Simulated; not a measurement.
**YbPtO₂: single-point calculation (part 1 of 3)**

The run: single-point calculation of YbPtO₂ (R-3m, 8 atoms in the cell). Method and program: DFT PBE, scalar-relativistic, plane waves, PAW, spin-polarised.

The structure was built on a prototype by a generator; it need not be a known phase. It belongs to a series of runs on one base structure; here: natural orbitals of the symmetric run, filled by rank. Figures and captions count atoms from 1; the log counts them from 0 in places.

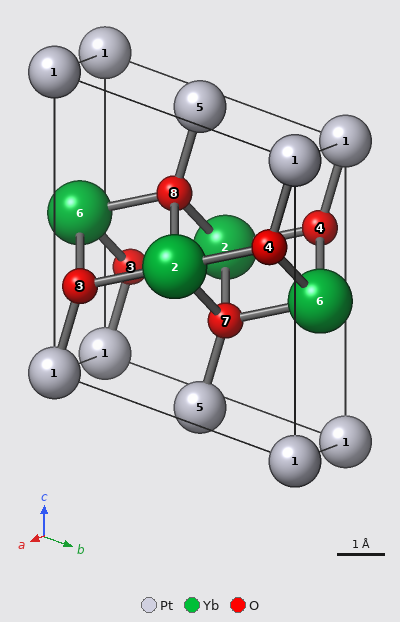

**Figure 1.** The structure as given in the input (ball-and-stick view of the reduced cell, seen slightly off an axis; atoms are numbered from 1 in the order of the input). An atom can appear more than once, as a periodic image. Near neighbours in the periodic cell (some may lie outside the picture): Pt has 2 O at 2.01 Å; Yb has 6 O at 2.23 Å; O has 1 Pt at 2.01 Å and 3 Yb at 2.23 Å.

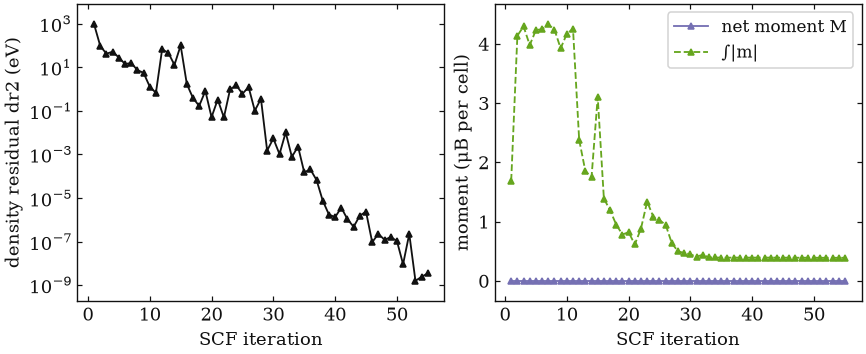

**Figure 2.** Convergence of the self-consistent field: density residual dr2 and magnetic moment against the SCF iteration. The residual falls unevenly and jumps up by a factor of two or more 14 times on the way down. The net moment stays at 0.0 μB per cell.

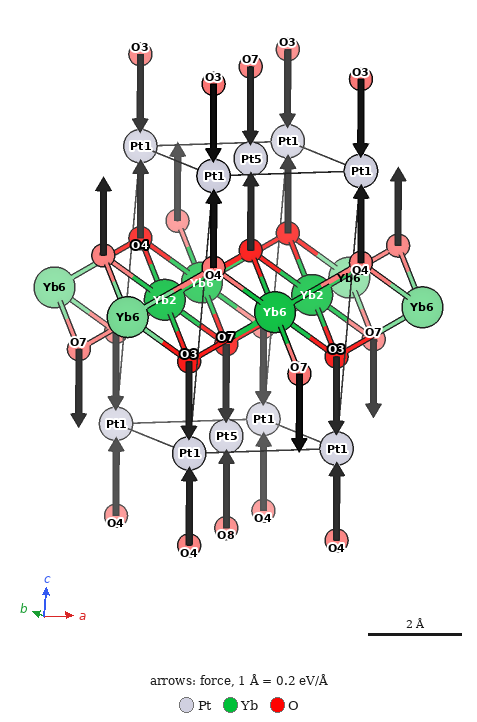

**Figure 3.** Forces on the atoms as black arrows (ball-and-stick view of the reduced cell, seen slightly off an axis; neighbours outside the cell are drawn fainter; atoms are numbered from 1 in the order of the input). The largest act on all 4 O atoms (0.35 eV/Å). The geometry is not a stationary point of this energy.

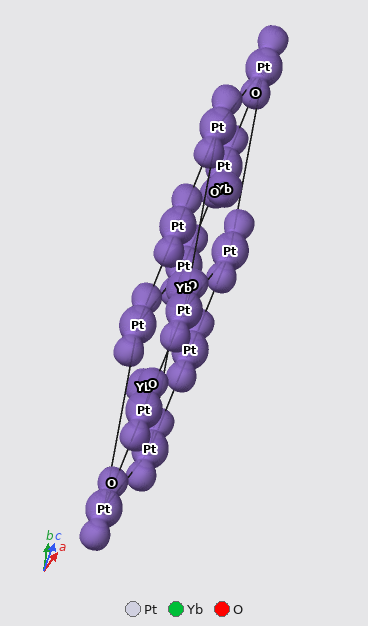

**Figure 4.** Isosurface of the valence charge density (pseudo) at 0.6 e/Å³ (purple), seen at an oblique angle. Sticks mark near contacts. The outline is the calculation cell. At this value the density breaks into separate islands; it holds about 85 % of the electrons treated as valence (semicore included). It is pinched off along the Yb–O (2.23 Å) contacts. On the grid the lowest density along these lines, outside the cores, is 0.83 e/Å³ (Pt–O, 2.01 Å) and 0.48 e/Å³ (Yb–O, 2.23 Å). Core electrons are frozen (PAW), so the fields are smoothed inside the atomic spheres.

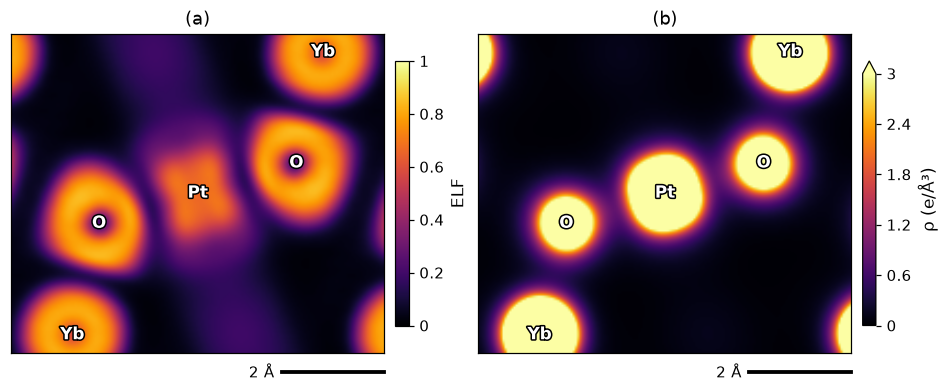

**Figure 5.** (a) electron localisation function; (b) valence pseudo-density on the (001) plane of the calculation cell. Pt–O (2.01 Å): the density is about 0.85 e/Å³ at the midpoint; the ELF is about 0.20 at the midpoint (no shared pair; the contact is polar). Yb–O (2.23 Å): the density is about 0.5 e/Å³ at the midpoint; the ELF peaks at about 0.85 in the valence shell of O, 0.6 Å from its nucleus, and drops to about 0.15 between the two atoms; a polar contact without a shared pair, in a metal. Away from the nuclei the density in this plane falls to 0.03 e/Å³ at its lowest. The strong features right at Pt and Yb lie inside the PAW spheres (semicore, d or f shells) and say nothing about bonding.

The input that produced these results follows, with the program's output.

**The input**
```yaml
crystal:
  lattice:
    - [1.66492262, 0.96124352, 6.28604448]
    - [-1.66492262, -0.96124353, 12.57208896]
    - [0.0, -3.8449741, 12.57208896]
  atoms:
    - { symbol: Pt, position: [0.0, 0.0, 0.0], spin: 2.0 }
    - { symbol: Yb, position: [0.5, 0.5, 0.0] }
    - { symbol: O, position: [0.1066, 0.1066, 0.0] }
    - { symbol: O, position: [0.8934, 0.8934, 0.0] }
    - { symbol: Pt, position: [0.0, 0.0, 0.5], spin: -2.0 }
    - { symbol: Yb, position: [0.5, 0.5, 0.5] }
    - { symbol: O, position: [0.1066, 0.1066, 0.5] }
    - { symbol: O, position: [0.8934, 0.8934, 0.5] }
basis:
  ecutwfc: 420
  ecutrho_ratio: 4
kpoints:
  mp_grid: { grid: [7, 7, 7] }
hamiltonian:
  xc: pbe
  hubbard:
    sites:
      - { site: 0, l: d, u_eff: 0.0, starting_ns: [{ spin: up, occupation_matrix: s0up }, { spin: down, occupation_matrix: s0down }] }
      - { site: 4, l: d, u_eff: 0.0, starting_ns: [{ spin: up, occupation_matrix: s4up }, { spin: down, occupation_matrix: s4down }] }
    occupation_matrices:
      s0up:
        matrix:
          - [0.97, 0.0, 0.0, 0.0, 0.0]
          - [0.0, 0.97, 0.0, 0.0, 0.0]
          - [0.0, 0.0, 0.97, 0.0, 0.0]
          - [0.0, 0.0, 0.0, 0.97, 0.0]
          - [0.0, 0.0, 0.0, 0.0, 0.97]
      s0down:
        matrix:
          - [0.02018, -0.00478, -0.0028, -0.00569, -0.01045]
          - [-0.00478, 0.73266, 0.40959, 0.03177, -0.01856]
          - [-0.0028, 0.40959, 0.26301, -0.0549, 0.03192]
          - [-0.00569, 0.03177, -0.0549, 0.9657, 0.00242]
          - [-0.01045, -0.01856, 0.03192, 0.00242, 0.96844]
      s4up:
        matrix:
          - [0.02018, -0.00478, -0.0028, -0.00569, -0.01045]
          - [-0.00478, 0.73266, 0.40959, 0.03177, -0.01856]
          - [-0.0028, 0.40959, 0.26301, -0.0549, 0.03192]
          - [-0.00569, 0.03177, -0.0549, 0.9657, 0.00242]
          - [-0.01045, -0.01856, 0.03192, 0.00242, 0.96844]
      s4down:
        matrix:
          - [0.97, 0.0, 0.0, 0.0, 0.0]
          - [0.0, 0.97, 0.0, 0.0, 0.0]
          - [0.0, 0.0, 0.97, 0.0, 0.0]
          - [0.0, 0.0, 0.0, 0.97, 0.0]
          - [0.0, 0.0, 0.0, 0.0, 0.97]
    ns_hold: { iters: 10 }
scf:
  occupations: { method: gaussian, width: 0.05 }
  lower_state_search: "off"
  max_iter: 150
output:
  forces: true
  stress: true
  eigenvalues: true
  populations: true
  hubbard: { sites: [{ site: 0, l: d }, { site: 4, l: d }] }
  write_density: true
  write_potential: true
  elf: true
  volumetric_format: npy
magnetization:
  spin_polarized: true
```

Launched with:
```bash
dft run input.yaml --threads 4 --pin off --max-ram 6144MiB --backend cpu --events-out ev --progress --plain --runs-dir out
```

**The program's output**
```
Warning: crystal.symmetry: narrowed to the stabiliser of the occupation matrices — unitary ops 4 → 2, anti-unitary 4 → 2; lowered by the specified shells (site 0, l: d), (site 4, l: d); largest admitted image defect 4.4e-16, smallest excluded 2.5e-3 — at a rounding scale rather than a splitting's, so precision (not physics) most likely lowered the group: (i) a fixed point transcribed at too few decimals — re-emit the block at full precision (to 7 decimals or more, rounded to nearest) from a symmetrised source (a converged report's `n_mat` / `n_mat_spinor`) (of a frozen-density pass: in the run whose state it reads); (ii) an ideal-frame block (an integer orbital projector, an idealised texture) on a cell whose axes stand turned off the Cartesian frame, by the skew part of `crystal.lattice` components quoted to fewer than ~8 significant digits (a pasted vc-relax cell, a converted CIF) or by a rigid turn of the whole cell — no re-emission of the block helps: idealise the lattice (type its vectors, and each `position_ang` with them, on the ideal axes at full precision, or, with the positions in fractional coordinates, give it by lengths and angles where the standard orientation, in which the cell is then laid, is the block's frame; more digits alone cure only the first) (of a frozen-density pass: in the run whose state it reads); (iii) or the lowering is deliberate and this small, and then it is physics — the group the occupation matrices admit
basis.fft_grid_basis auto: the FFT boxes are laid along the combinations [[1, 0, 0], [-2, 1, 0], [0, -1, 1]] of the cell's own vectors, 6.573, 5.767 and 3.330 Å long. The dense box has 45×40×24 points. Along the cell's own vectors, as sized, it would have 45×90×90, 8.44 times as many. basis.fft_grid_basis: typed keeps the cell's own vectors: state it where this run's energies or levels are differenced outside the engine with another run's, or held beside a run that keeps those vectors. Those combinations have planes normal to reciprocal vector 3, as the cell's own vectors have. Each planar average written beside output.write_density, output.write_potential has a row for each plane of the box: 24. The volumetric files lie along those combinations, not along the cell's own vectors: a cube or XSF file states them, and fields.json those of NumPy files.
Pt: projections on atomic orbitals take those of the free atom [Kr 4d10 4f14] 5s2 5p6 5d9 6s1, of charge +0.00 (hamiltonian.pseudopotentials.projection_atoms); the dataset's partial waves leave at most 9.1e-5 of an orbital's norm unspanned inside its sphere
Yb: projections on atomic orbitals take those of the free atom [Kr 4d10] 4f14 5s2 5p6 5d0 6s2, of charge +0.00 (hamiltonian.pseudopotentials.projection_atoms); the dataset's partial waves leave at most 1.5e-4 of an orbital's norm unspanned inside its sphere
O: projections on atomic orbitals take those of the free atom [He] 2s2 2p4, of charge +0.00 (hamiltonian.pseudopotentials.projection_atoms); the dataset's partial waves leave at most 1.9e-8 of an orbital's norm unspanned inside its sphere
Engine: dft, aarch64-unknown-linux-gnu
Pseudopotentials: kind: paw
Pseudopotential: Pt, paw, valence charge 18, recommended cutoff 420 eV (normal), Pt.paw
Pseudopotential: Yb, paw, valence charge 24, recommended cutoff 420 eV (normal), Yb.paw
Pseudopotential: O, paw, valence charge 6, recommended cutoff 420 eV (normal), O.paw
Functional definition: PBE
  parameter kappa = 0.804
  parameter beta = 0.06672455060314922
  exchange = pbe_x(kappa = kappa, mu = beta*pi^2/3)
  correlation = pbe_c(beta = beta)
Crystal: 8 atoms, lattice volume = 120.722 Å³
Basis set: ecut = 420 eV, 2377 PW (Γ), FFT grids on a1, −2a1+a2, −a2+a3, exchange–correlation on 90×80×48 points (8 copies of the dense FFT grid, shifted against one another)
Bands: 68, of which v1, the nominal top of the filled ones, is band 54 counted from 1 (53 counted from 0)
Symmetry: 2 space group operations
k-points: 172 of 343
Non-local potential: Pt, projectors of the file, l = 0: 3, l = 1: 2, l = 2: 2, l = 3: 1
Non-local potential: Yb, projectors of the file, l = 0: 3, l = 1: 2, l = 2: 2, l = 3: 3
Non-local potential: O, projectors of the file, l = 0: 2, l = 1: 2, l = 2: 1
PAW form: soft (Blöchl's): semilocal exchange-correlation on the pseudo side does not see the compensation charge
PAW one-centre angular grid: Pt, 590 points (default); XC on 64 Gauss nodes
PAW one-centre angular grid: Yb, 590 points (default); XC on 64 Gauss nodes
PAW one-centre angular grid: O, 110 points (default); XC on 64 Gauss nodes
Initial density: superposition of atomic densities (chi_scale 0.1, normalization cell, long waves kept whole (reshape's long-wave potential 1.26 eV rms))
Starting moments: Σ|m| = 4 μB on 2 of 8 sites
Initial wavefunctions: pseudopotential atomic-orbital guess
Functional: x = pbe(κ = 0.804, μ = 0.2195149727645171), c = pbe(β = 0.06672455060314922)
```

A run of the calculation behind this (8 atoms in its input) needed 5.2 min on 4 threads of Arm Neoverse N1, with a peak memory of 2.5 GiB. The host was shared with other jobs. The program was a development build.
